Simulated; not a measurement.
## Run report: Si$_{2}$H$_{5}$ClO, molecular dynamics

System: Si$_{2}$H$_{5}$ClO.
Method: RKS r2SCAN-D4/def2-SVP.

One setting was made poor on purpose. It belongs to a series of runs on one base structure; here: dynamics from the last frame of an earlier run. Figures and captions count atoms from 1; the log counts them from 0 in places.

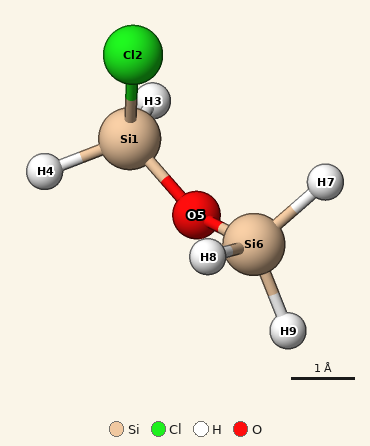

Fig. 1: The input geometry (ball-and-stick view, seen at a tilt; atoms are numbered from 1 in the order of the input).

### Input file
```yaml
crystal:
  periodic: [false, false, false]
  atoms:
    - { symbol: Si, position_ang: [0.228432, 0.01574, 0.096408] }
    - { symbol: Cl, position_ang: [-0.425013, 0.600429, 1.961626] }
    - { symbol: H, position_ang: [1.645222, -0.086862, 0.045161] }
    - { symbol: H, position_ang: [-0.341412, 1.018617, -0.807973] }
    - { symbol: O, position_ang: [-0.493702, -1.471457, -0.206112] }
    - { symbol: Si, position_ang: [-1.668985, -2.465506, 0.498577] }
    - { symbol: H, position_ang: [-1.172206, -3.055982, 1.842238] }
    - { symbol: H, position_ang: [-3.016926, -1.843187, 0.751685] }
    - { symbol: H, position_ang: [-1.970017, -3.571377, -0.505092] }
basis:
  gaussian: { orbitals: def2-SVP }
hamiltonian:
  xc: r2scan
  dispersion: d4
md:
  timestep: 2.0
  n_steps: 40
  ensemble: nvt_nose_hoover
  temperature: 700.0
  initial_velocities: maxwell_boltzmann
  seed: 725462
```

Machine: 2 threads of Arm Neoverse V1, 24 GiB of memory available, shared host.

Command:
```bash
dft run input.yaml --threads 2 --pin off --max-ram 3072MiB --backend cpu --events-out ev --progress --plain --runs-dir out
```

### Output
```
Engine: dft, aarch64-unknown-linux-gnu
Functional definition: r2SCAN
  parameter k0 = 0.174
  parameter k1 = 0.065
  parameter a1 = 4.9479
  exchange = r2scan_x(k0 = k0, k1 = k1, a1 = a1)
  correlation = r2scan_c
1020 factors; their error is unknown
mean field evaluation 1: about -30391.6173 eV, gradient 4.8e1 eV
mean field evaluation 2: about -30374.0344 eV, gradient 1.1e2 eV
mean field evaluation 4: about -30395.7442 eV, gradient 3.0e0 eV
mean field evaluation 8: about -30395.7660 eV, gradient 3.9e-2 eV
mean field evaluation 16: about -30395.6870 eV, gradient 3.5e-5 eV
mean field -30395.68696071 eV, -1117.0208928696 hartree, gradient 3.5e-5 eV, S^2 0.000000; 0 other end points of the search recorded, 0 dependent functions left out
the calculation of the forces begins
reference -30395.68697106 eV, -1117.0208932499 hartree; 29, 29 occupied and 64, 64 virtual orbitals, 1020 factors
md step     0: t =     0.00 fs  T =   700.0 K  F+E_penalty+E_count = -30395.73936419 eV  E_kin = 0.633374 eV  conserved = -30395.10599020 eV  (25 SCF iters)
these checks for a lower state are left out or cut short: starts, cluster_reference, orbital_swaps, neighbouring_geometries, increment
1020 factors; their error is unknown
mean field -30395.59369296 eV, -1117.0174653429 hartree, gradient 1.7e-5 eV, S^2 0.000000; 0 other end points of the search recorded, 0 dependent functions left out
[... from here on the field's lines of each further geometry are left out, up to the last ...]
md step     1: t =     2.00 fs  T =   604.2 K  F+E_penalty+E_count = -30395.64615662 eV  E_kin = 0.546693 eV  conserved = -30395.09947126 eV  (28 SCF iters, 5 dispersion substeps)
md step     2: t =     4.00 fs  T =   360.4 K  F+E_penalty+E_count = -30395.40339026 eV  E_kin = 0.326111 eV  conserved = -30395.07734267 eV  (28 SCF iters, 5 dispersion substeps)
md step     3: t =     6.00 fs  T =   283.9 K  F+E_penalty+E_count = -30395.32905649 eV  E_kin = 0.256910 eV  conserved = -30395.07235467 eV  (30 SCF iters, 5 dispersion substeps)
md step     4: t =     8.00 fs  T =   415.9 K  F+E_penalty+E_count = -30395.47716166 eV  E_kin = 0.376289 eV  conserved = -30395.10138882 eV  (30 SCF iters, 5 dispersion substeps)
md step     5: t =    10.00 fs  T =   397.7 K  F+E_penalty+E_count = -30395.46067037 eV  E_kin = 0.359862 eV  conserved = -30395.10180382 eV  (28 SCF iters, 5 dispersion substeps)
md step     6: t =    12.00 fs  T =   313.2 K  F+E_penalty+E_count = -30395.34602437 eV  E_kin = 0.283375 eV  conserved = -30395.06417613 eV  (29 SCF iters, 5 dispersion substeps)
md step     7: t =    14.00 fs  T =   504.6 K  F+E_penalty+E_count = -30395.55350687 eV  E_kin = 0.456557 eV  conserved = -30395.09924829 eV  (29 SCF iters, 5 dispersion substeps)
md step     8: t =    16.00 fs  T =   632.6 K  F+E_penalty+E_count = -30395.67385262 eV  E_kin = 0.572371 eV  conserved = -30395.10496920 eV  (29 SCF iters, 5 dispersion substeps)
md step     9: t =    18.00 fs  T =   525.3 K  F+E_penalty+E_count = -30395.55856413 eV  E_kin = 0.475274 eV  conserved = -30395.08804664 eV  (28 SCF iters, 5 dispersion substeps)
md step    10: t =    20.00 fs  T =   434.3 K  F+E_penalty+E_count = -30395.45899556 eV  E_kin = 0.392988 eV  conserved = -30395.07190408 eV  (29 SCF iters, 5 dispersion substeps)
md step    11: t =    22.00 fs  T =   548.6 K  F+E_penalty+E_count = -30395.58396546 eV  E_kin = 0.496415 eV  conserved = -30395.09474703 eV  (29 SCF iters, 5 dispersion substeps)
md step    12: t =    24.00 fs  T =   571.7 K  F+E_penalty+E_count = -30395.62124731 eV  E_kin = 0.517316 eV  conserved = -30395.11270694 eV  (29 SCF iters, 5 dispersion substeps)
md step    13: t =    26.00 fs  T =   371.2 K  F+E_penalty+E_count = -30395.39252517 eV  E_kin = 0.335896 eV  conserved = -30395.06681061 eV  (28 SCF iters, 5 dispersion substeps)
md step    14: t =    28.00 fs  T =   403.9 K  F+E_penalty+E_count = -30395.44218406 eV  E_kin = 0.365447 eV  conserved = -30395.08820592 eV  (28 SCF iters, 5 dispersion substeps)
md step    15: t =    30.00 fs  T =   530.8 K  F+E_penalty+E_count = -30395.57102753 eV  E_kin = 0.480296 eV  conserved = -30395.10390211 eV  (28 SCF iters, 5 dispersion substeps)
md step    16: t =    32.00 fs  T =   455.4 K  F+E_penalty+E_count = -30395.48824685 eV  E_kin = 0.412058 eV  conserved = -30395.09125820 eV  (28 SCF iters, 5 dispersion substeps)
md step    17: t =    34.00 fs  T =   345.2 K  F+E_penalty+E_count = -30395.36877952 eV  E_kin = 0.312365 eV  conserved = -30395.07313582 eV  (27 SCF iters, 5 dispersion substeps)
md step    18: t =    36.00 fs  T =   428.6 K  F+E_penalty+E_count = -30395.45612717 eV  E_kin = 0.387805 eV  conserved = -30395.08678998 eV  (30 SCF iters, 5 dispersion substeps)
md step    19: t =    38.00 fs  T =   508.2 K  F+E_penalty+E_count = -30395.55186649 eV  E_kin = 0.459793 eV  conserved = -30395.11280008 eV  (28 SCF iters, 5 dispersion substeps)
md step    20: t =    40.00 fs  T =   333.6 K  F+E_penalty+E_count = -30395.35512993 eV  E_kin = 0.301843 eV  conserved = -30395.07614769 eV  (28 SCF iters, 5 dispersion substeps)
md step    21: t =    42.00 fs  T =   318.0 K  F+E_penalty+E_count = -30395.34180714 eV  E_kin = 0.287703 eV  conserved = -30395.07874963 eV  (29 SCF iters, 5 dispersion substeps)
md step    22: t =    44.00 fs  T =   498.5 K  F+E_penalty+E_count = -30395.52556371 eV  E_kin = 0.451067 eV  conserved = -30395.10155513 eV  (28 SCF iters, 5 dispersion substeps)
md step    23: t =    46.00 fs  T =   524.8 K  F+E_penalty+E_count = -30395.53810375 eV  E_kin = 0.474836 eV  conserved = -30395.09348230 eV  (28 SCF iters, 5 dispersion substeps)
md step    24: t =    48.00 fs  T =   466.8 K  F+E_penalty+E_count = -30395.46571117 eV  E_kin = 0.422375 eV  conserved = -30395.07672883 eV  (28 SCF iters, 5 dispersion substeps)
md step    25: t =    50.00 fs  T =   541.7 K  F+E_penalty+E_count = -30395.53579099 eV  E_kin = 0.490158 eV  conserved = -30395.08240020 eV  (28 SCF iters, 5 dispersion substeps)
md step    26: t =    52.00 fs  T =   648.9 K  F+E_penalty+E_count = -30395.65612486 eV  E_kin = 0.587129 eV  conserved = -30395.10987631 eV  (28 SCF iters, 5 dispersion substeps)
md step    27: t =    54.00 fs  T =   486.8 K  F+E_penalty+E_count = -30395.48563498 eV  E_kin = 0.440492 eV  conserved = -30395.09002617 eV  (28 SCF iters, 5 dispersion substeps)
md step    28: t =    56.00 fs  T =   343.5 K  F+E_penalty+E_count = -30395.33213171 eV  E_kin = 0.310842 eV  conserved = -30395.06921259 eV  (28 SCF iters, 5 dispersion substeps)
md step    29: t =    58.00 fs  T =   445.0 K  F+E_penalty+E_count = -30395.45064741 eV  E_kin = 0.402648 eV  conserved = -30395.09897667 eV  (28 SCF iters, 5 dispersion substeps)
md step    30: t =    60.00 fs  T =   447.6 K  F+E_penalty+E_count = -30395.44470584 eV  E_kin = 0.404983 eV  conserved = -30395.09430949 eV  (28 SCF iters, 5 dispersion substeps)
md step    31: t =    62.00 fs  T =   358.9 K  F+E_penalty+E_count = -30395.34046096 eV  E_kin = 0.324715 eV  conserved = -30395.07372988 eV  (28 SCF iters, 5 dispersion substeps)
md step    32: t =    64.00 fs  T =   451.7 K  F+E_penalty+E_count = -30395.42158866 eV  E_kin = 0.408668 eV  conserved = -30395.07449082 eV  (28 SCF iters, 5 dispersion substeps)
md step    33: t =    66.00 fs  T =   689.6 K  F+E_penalty+E_count = -30395.66295951 eV  E_kin = 0.623987 eV  conserved = -30395.10577521 eV  (29 SCF iters, 5 dispersion substeps)
md step    34: t =    68.00 fs  T =   672.4 K  F+E_penalty+E_count = -30395.63951585 eV  E_kin = 0.608369 eV  conserved = -30395.10427553 eV  (28 SCF iters, 5 dispersion substeps)
md step    35: t =    70.00 fs  T =   520.1 K  F+E_penalty+E_count = -30395.45430816 eV  E_kin = 0.470579 eV  conserved = -30395.06247352 eV  (28 SCF iters, 5 dispersion substeps)
md step    36: t =    72.00 fs  T =   612.6 K  F+E_penalty+E_count = -30395.56979279 eV  E_kin = 0.554303 eV  conserved = -30395.09970686 eV  (29 SCF iters, 5 dispersion substeps)
md step    37: t =    74.00 fs  T =   601.9 K  F+E_penalty+E_count = -30395.55474843 eV  E_kin = 0.544637 eV  conserved = -30395.10031129 eV  (26 SCF iters, 5 dispersion substeps)
md step    38: t =    76.00 fs  T =   382.2 K  F+E_penalty+E_count = -30395.32963206 eV  E_kin = 0.345818 eV  conserved = -30395.07896291 eV  (28 SCF iters, 5 dispersion substeps)
md step    39: t =    78.00 fs  T =   270.3 K  F+E_penalty+E_count = -30395.20920133 eV  E_kin = 0.244606 eV  conserved = -30395.06315496 eV  (28 SCF iters, 5 dispersion substeps)
the calculation of the forces begins
reference -30395.34418531 eV, -1117.0082961060 hartree; 29, 29 occupied and 64, 64 virtual orbitals, 1020 factors
1020 factors; their error is unknown
mean field -30395.34417516 eV, -1117.0082957330 hartree, gradient 1.2e-5 eV, S^2 0.000000; 1 other end points of the search recorded, 0 dependent functions left out
the calculation of the forces begins
reference -30395.34418531 eV, -1117.0082961060 hartree; 29, 29 occupied and 64, 64 virtual orbitals, 1020 factors
md step    40: t =    80.00 fs  T =   451.4 K  F+E_penalty+E_count = -30395.39709480 eV  E_kin = 0.408433 eV  conserved = -30395.09118635 eV  (27 SCF iters, 5 dispersion substeps)
```

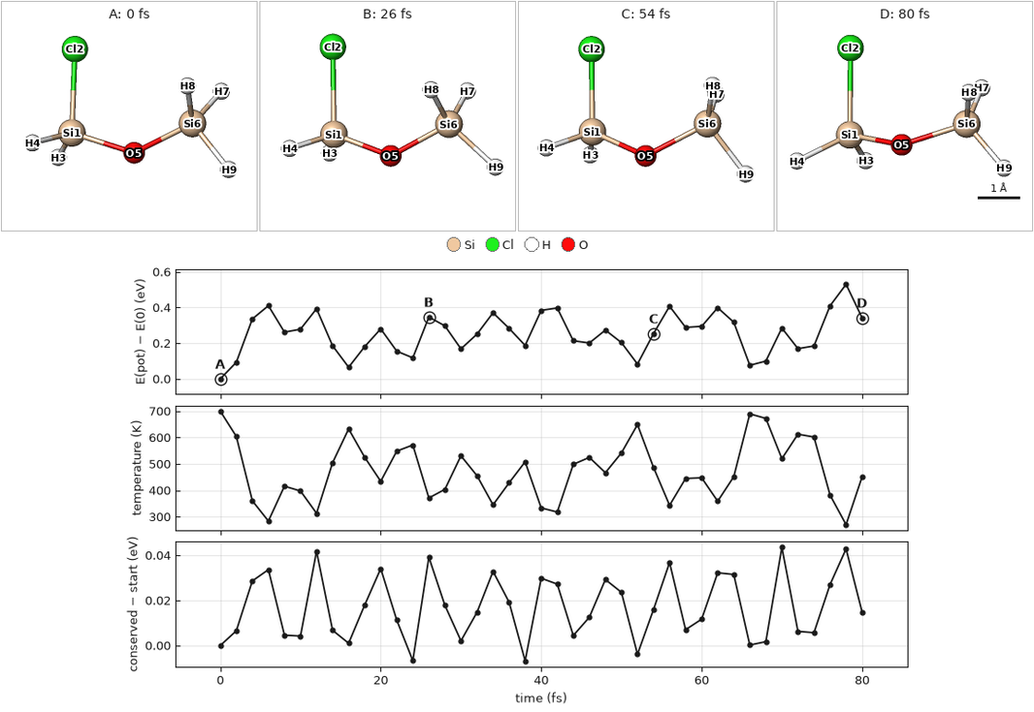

Fig. 2: Frames of the molecular dynamics (ball-and-stick, seen at a tilt) above the curves, on which the letters mark them. The trajectory kept here has 41 frames over 80 fs. The temperature starts at 700 K, ranges from 270 to 700 K and averages 479 K over the second half. The potential energy ends 0.342 eV above its first value. The conserved quantity stays within 0.05 eV. After an unweighted best fit of the last frame on the first, the root-mean-square displacement is 0.39 Å, and O5 has moved furthest (0.67 Å).

```
Total energy: -30395.39710495 eV, -1117.0102408667 hartree
Atom 0 at     0.317368    -0.096083     0.112387 Å, force     0.482558    -0.232986     0.139379 eV/Å
Atom 1 at    -0.482370     0.616335     1.954515 Å, force     0.713796     0.153434    -0.664232 eV/Å
Atom 2 at     1.657465    -0.881790     0.327714 Å, force    -0.905691     0.887292     0.017992 eV/Å
Atom 3 at     0.464063     0.964090    -1.013592 Å, force    -0.207361    -0.639420     1.009106 eV/Å
Atom 4 at    -0.834750    -1.204555    -0.273732 Å, force     0.600190    -0.349531    -0.424303 eV/Å
Atom 5 at    -1.534955    -2.496911     0.527203 Å, force    -2.183803     1.053887    -1.268536 eV/Å
Atom 6 at    -1.078988    -2.684264     1.871860 Å, force     0.746541    -0.362395     0.892626 eV/Å
Atom 7 at    -2.976403    -2.081604     0.578088 Å, force     0.023361    -0.028052     0.389983 eV/Å
Atom 8 at    -1.703469    -3.660272    -0.357484 Å, force     0.730410    -0.482228    -0.092015 eV/Å
Dipole moment:     0.271187    -0.144243    -0.123737 e Å
```

### Trajectory as extended XYZ (Å, eV, eV/Å), 11 of the 41 frames kept, from step=0 to step=40
```
9
Properties=species:S:1:pos:R:3:forces:R:3 step=0 time_fs=0.0 energy=-30395.73936 temperature=700.0
Si    0.2284    0.0157    0.0964   -2.0267  -0.8789  -0.0500
Cl   -0.4250    0.6004    1.9616    0.1139   0.1073   0.4112
H     1.6452   -0.0869    0.0452    1.2632  -0.1248  -0.0114
H    -0.3414    1.0186   -0.8080    0.0686   0.2157  -0.3819
O    -0.4937   -1.4715   -0.2061   -0.0890   0.3462   0.4363
Si   -1.6690   -2.4655    0.4986    0.1538  -0.6563   0.0853
H    -1.1722   -3.0560    1.8422   -0.1949   0.3700  -0.8571
H    -3.0169   -1.8432    0.7517    0.3809   0.2670  -0.0354
H    -1.9700   -3.5714   -0.5051    0.3301   0.3539   0.4030
9
Properties=species:S:1:pos:R:3:forces:R:3 step=4 time_fs=8.0 energy=-30395.47716 temperature=415.9
Si    0.2416   -0.0193    0.0992   -0.7096   0.1226  -0.8625
Cl   -0.4377    0.6174    1.9879    0.4692  -0.2976  -0.3239
H     1.7758   -0.0784   -0.0754   -1.0215  -0.0952   0.3941
H    -0.3972    0.9799   -0.8517    0.5408  -0.2399   0.3291
O    -0.5146   -1.4761   -0.2750    0.0046   0.6960   0.8127
Si   -1.6573   -2.4497    0.5071   -0.2918  -0.3338  -0.8079
H    -1.1162   -2.8236    1.8102    0.3392  -0.3847   0.3858
H    -3.0891   -2.0999    0.7937    0.2414   0.8887  -0.0613
H    -1.9424   -3.5070   -0.4982    0.4276  -0.3561   0.1338
9
Properties=species:S:1:pos:R:3:forces:R:3 step=8 time_fs=16.0 energy=-30395.67385 temperature=632.6
Si    0.2323   -0.0580    0.0932   -1.7434   1.5798  -0.5677
Cl   -0.4426    0.6295    2.0088    0.4830  -0.4998  -0.8524
H     1.6756   -0.1477    0.0007    0.6657  -0.2341   0.2713
H    -0.2737    1.0132   -0.9132    0.4412  -0.6275   0.7439
O    -0.5374   -1.4575   -0.3142   -0.3199   0.1036   0.5485
Si   -1.6461   -2.4415    0.5049    0.8698  -0.3286   0.1786
H    -0.9668   -2.7616    1.8244   -0.3977  -0.0973  -0.3382
H    -3.0078   -1.8808    0.7915    0.2356   0.1304  -0.2277
H    -1.7137   -3.6199   -0.4093   -0.2343  -0.0265   0.2438
9
Properties=species:S:1:pos:R:3:forces:R:3 step=12 time_fs=24.0 energy=-30395.62125 temperature=571.7
Si    0.2027   -0.0757    0.0867    1.2085   0.4870   1.5700
Cl   -0.4396    0.6333    2.0156    0.2061  -0.4555  -0.9663
H     1.6982   -0.3213    0.2245   -0.6197   0.0613  -0.0720
H    -0.0734    0.9875   -0.8434   -0.2127   0.6224  -0.6038
O    -0.5714   -1.4354   -0.3342   -0.1856  -0.4337  -0.2452
Si   -1.6202   -2.4382    0.5015    0.9289  -0.5769   0.2754
H    -0.9550   -2.7796    1.8048   -0.3389   0.1634   0.0539
H    -2.8222   -1.5830    0.6721   -0.4028  -0.5273   0.0002
H    -1.5970   -3.7846   -0.2066   -0.5838   0.6594  -0.0123
9
Properties=species:S:1:pos:R:3:forces:R:3 step=16 time_fs=32.0 energy=-30395.48825 temperature=455.4
Si    0.1867   -0.0761    0.1052    0.8925   1.5893   0.0006
Cl   -0.4331    0.6296    2.0060   -0.1872  -0.1733  -0.7069
H     1.5721   -0.5111    0.4499    0.0394   0.2330  -0.3884
H     0.0986    1.1352   -0.9502   -0.0204  -1.4698   1.1141
O    -0.6102   -1.4250   -0.3627    0.5114   0.1440  -0.5263
Si   -1.5809   -2.4405    0.5055   -1.2270   0.6016   0.7206
H    -1.0806   -2.7326    1.8697    0.1838   0.1249   0.1553
H    -2.8192   -1.5861    0.5476   -0.1589  -0.5988   0.2594
H    -1.7846   -3.7430   -0.1047   -0.0335  -0.4508  -0.6284
9
Properties=species:S:1:pos:R:3:forces:R:3 step=20 time_fs=40.0 energy=-30395.35513 temperature=333.6
Si    0.1899   -0.0601    0.1369    0.6784  -2.7765   1.8069
Cl   -0.4297    0.6228    1.9846   -0.4497   0.1657  -0.0433
H     1.5268   -0.5768    0.4723    0.4379   0.1317  -0.1565
H     0.1880    0.9148   -0.8156   -0.2147   2.1103  -1.9346
O    -0.6339   -1.4104   -0.4072    0.0838   0.4049   0.4875
Si   -1.5635   -2.4404    0.5203   -1.7928  -0.7690   0.0153
H    -1.1356   -2.6117    1.9818    0.2055  -0.0850  -0.8528
H    -2.9475   -1.8753    0.5697    0.0569   0.3089   0.2450
H    -1.9613   -3.7307   -0.2322    0.9946   0.5090   0.4326
9
Properties=species:S:1:pos:R:3:forces:R:3 step=24 time_fs=48.0 energy=-30395.46571 temperature=466.8
Si    0.2095   -0.0717    0.1777    1.3878   0.1568  -3.0197
Cl   -0.4338    0.6186    1.9624   -0.5152   0.3118   0.7308
H     1.6616   -0.5424    0.3761   -0.7945   0.3345  -0.0341
H     0.1730    1.0699   -0.9924   -0.0557  -1.2547   1.5926
O    -0.6541   -1.3807   -0.4336   -0.4154   0.3938   1.4117
Si   -1.5834   -2.4457    0.5322   -0.5551   0.8794  -1.0688
H    -1.0075   -2.5641    1.8542    0.4964  -0.2505   0.6930
H    -3.0210   -2.0421    0.7280    0.2766   0.2826  -0.0772
H    -1.6660   -3.6533   -0.2594    0.1750  -0.8537  -0.2283
9
Properties=species:S:1:pos:R:3:forces:R:3 step=28 time_fs=56.0 energy=-30395.33213 temperature=343.5
Si    0.2494   -0.0914    0.1720   -0.8326  -1.5578   0.2913
Cl   -0.4466    0.6192    1.9515   -0.2622   0.0870   0.7678
H     1.6329   -0.4246    0.3056    1.0741  -0.5323   0.2527
H     0.1017    0.9501   -0.7062   -0.2039   2.0727  -1.8123
O    -0.6910   -1.3374   -0.4102   -0.6257  -0.0023   0.9496
Si   -1.6078   -2.4457    0.5265    3.0124  -0.8862  -0.0537
H    -0.7342   -2.6242    1.8134   -0.9617   0.1579  -0.5765
H    -2.9885   -2.0412    0.8553   -0.1957  -0.0251  -0.2323
H    -1.2668   -3.7560   -0.2323   -1.0048   0.6861   0.4134
9
Properties=species:S:1:pos:R:3:forces:R:3 step=32 time_fs=64.0 energy=-30395.42159 temperature=451.7
Si    0.2832   -0.1183    0.1493    0.2215   2.3133  -0.7244
Cl   -0.4638    0.6212    1.9528    0.2072  -0.2300   0.1760
H     1.7910   -0.4842    0.3198   -1.2464   0.0322  -0.1826
H     0.0465    1.1822   -0.7722    0.5745  -1.6155   0.6991
O    -0.7486   -1.2909   -0.3521    0.1073  -0.0636  -0.2731
Si   -1.5848   -2.4541    0.5167    0.1320   0.3618  -0.0067
H    -0.8183   -2.6300    1.7151    0.3654  -0.0314   1.3264
H    -2.9891   -2.0583    0.8328    0.0807  -0.1014  -0.2794
H    -1.3486   -3.7300   -0.1252   -0.4421  -0.6654  -0.7354
9
Properties=species:S:1:pos:R:3:forces:R:3 step=36 time_fs=72.0 energy=-30395.56979 temperature=612.6
Si    0.3114   -0.1129    0.1213   -2.0346   0.6433   1.1462
Cl   -0.4779    0.6199    1.9574    0.5919  -0.1400  -0.4787
H     1.6196   -0.6294    0.2880    1.3041  -0.5786   0.2580
H     0.2363    0.9942   -0.7952    0.0913   0.5754  -0.6557
O    -0.8040   -1.2463   -0.3004    0.7161  -0.0779  -0.7301
Si   -1.5479   -2.4672    0.5140   -1.0942  -1.3046   1.1155
H    -0.9406   -2.6187    1.9471   -0.2504  -0.0795  -1.1425
H    -2.9877   -2.1125    0.6669    0.0087   0.1761   0.1391
H    -1.6816   -3.8009   -0.2593    0.6670   0.7857   0.3483
9
Properties=species:S:1:pos:R:3:forces:R:3 step=40 time_fs=80.0 energy=-30395.39710 temperature=451.4
Si    0.3174   -0.0961    0.1124    0.4826  -0.2330   0.1394
Cl   -0.4824    0.6163    1.9545    0.7138   0.1534  -0.6642
H     1.6575   -0.8818    0.3277   -0.9057   0.8873   0.0180
H     0.4641    0.9641   -1.0136   -0.2074  -0.6394   1.0091
O    -0.8348   -1.2046   -0.2737    0.6002  -0.3495  -0.4243
Si   -1.5350   -2.4969    0.5272   -2.1838   1.0539  -1.2685
H    -1.0790   -2.6843    1.8719    0.7465  -0.3624   0.8926
H    -2.9764   -2.0816    0.5781    0.0234  -0.0281   0.3900
H    -1.7035   -3.6603   -0.3575    0.7304  -0.4822  -0.0920
```

### Summary

- outcome: finished
- mean temperature over the second half: 479 K
- trajectory: 40 steps, 80 fs
- ensemble: nvt_nose_hoover
- temperature in the input: 700.0 K
- time step: 2.0 fs
- potential energy (last step): −30395.3971 eV
- mean-field energy (last step): −30395.3442 eV
- largest force (length of the vector) (last step): 2.737 eV/Å
- wall time: 2.2 min (CPU time 4.3 min)
- peak memory: 0.14 GiB

A deliberately poor setting: time step. So short a trajectory is not equilibrated. The mean temperature stays far from the 700 K of the thermostat over the second half: the run isn't equilibrated.
